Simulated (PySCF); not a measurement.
# CH₈N₂OSi₂ (SMILES CO[SiH]1N[SiH2]N1): what the fields show

Input

```
{"job": {"kind": "nmr", "xc": "PBE0", "basis": "pcSseg-1", "every": 1, "pop": false}, "charge": 0, "multiplicity": 1}
C      2.600959     0.451835    -0.027925
O      1.308713     0.505363     0.487822
Si     0.086528    -0.485330     0.130349
N     -1.260398    -0.243220     1.189508
Si    -2.407689     0.104371    -0.060997
N     -1.027332    -0.015847    -1.117096
H      3.239650     1.087080     0.587169
H      2.620466     0.814518    -1.058443
H      2.987810    -0.570321    -0.013243
H      0.533616    -1.873451     0.039263
H     -1.294606    -0.092785     2.178504
H     -3.003298     1.434763    -0.069098
H     -3.363574    -0.988263    -0.210261
H     -0.991461    -0.136218    -2.112176
```

Launched as:

```sh
OMP_NUM_THREADS=1 python ens_run.py task.json out
```

Geometry: GFN2-xTB, coordinate held.

Computed with PBE0/pcSseg-1, SCF density, gas phase, non-relativistic in PySCF 2.14.0.

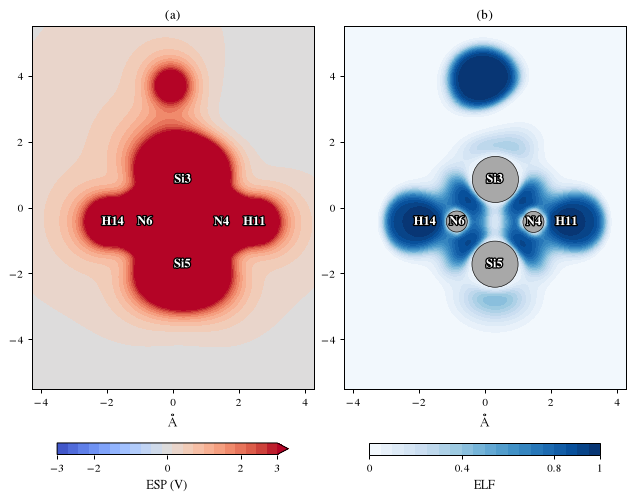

Figure 1. (a) molecular electrostatic potential; (b) electron localisation function on the plane of atoms Si3, N4 and Si5. Grey discs cover the atomic cores in the ELF map.

**Read the bonding off the picture.**

The plane passes through Si, N and H nuclei. Si–N (1.73 Å): the ELF peaks at about 0.90 between the atoms: a polar covalent bond. N–H (1.00 Å): the ELF climbs to about 1 towards the hydrogen, as it does in any bond to H; an ordinary covalent bond to hydrogen. The potential has no marked negative region in this plane.

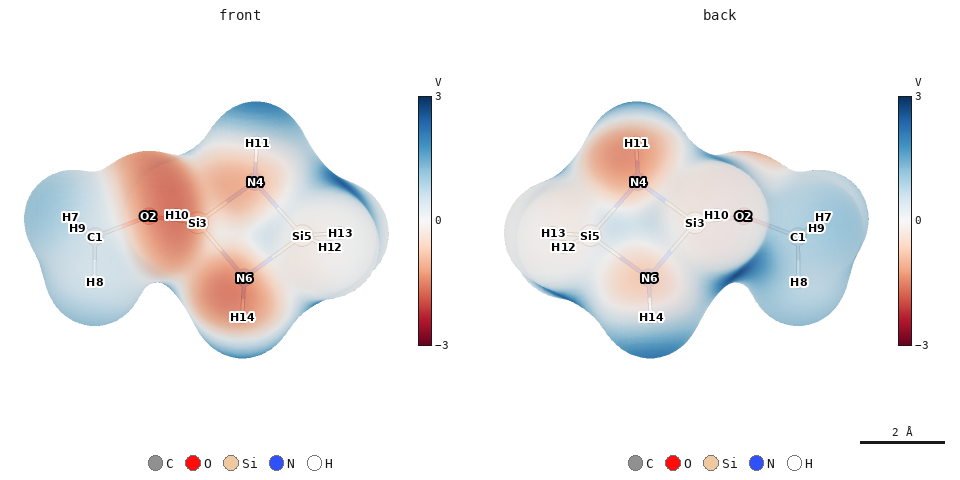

Figure 2. The electrostatic potential painted on the density surface at 0.004 e/bohr³, seen from the front and from behind; the colour scale runs from red (negative) to blue (positive).

**Which sites attract a positive test charge, and which a negative one?**

A positive charge is drawn to the negative regions and a negative charge to the positive ones. The most negative region (about −1.7 V, or −39 kcal/mol for a unit charge) lies over O2, the most positive (about +2.4 V, or +55 kcal/mol for a unit charge) over Si3 and Si5. O2 is a likely acceptor of a hydrogen bond.

The PBE0/pcSseg-1 NMR shielding run behind this (14 atoms in its input) took 17 s (wall time) on one thread of Arm Neoverse V2, with a peak memory of 0.79 GiB. The host was shared with other jobs.
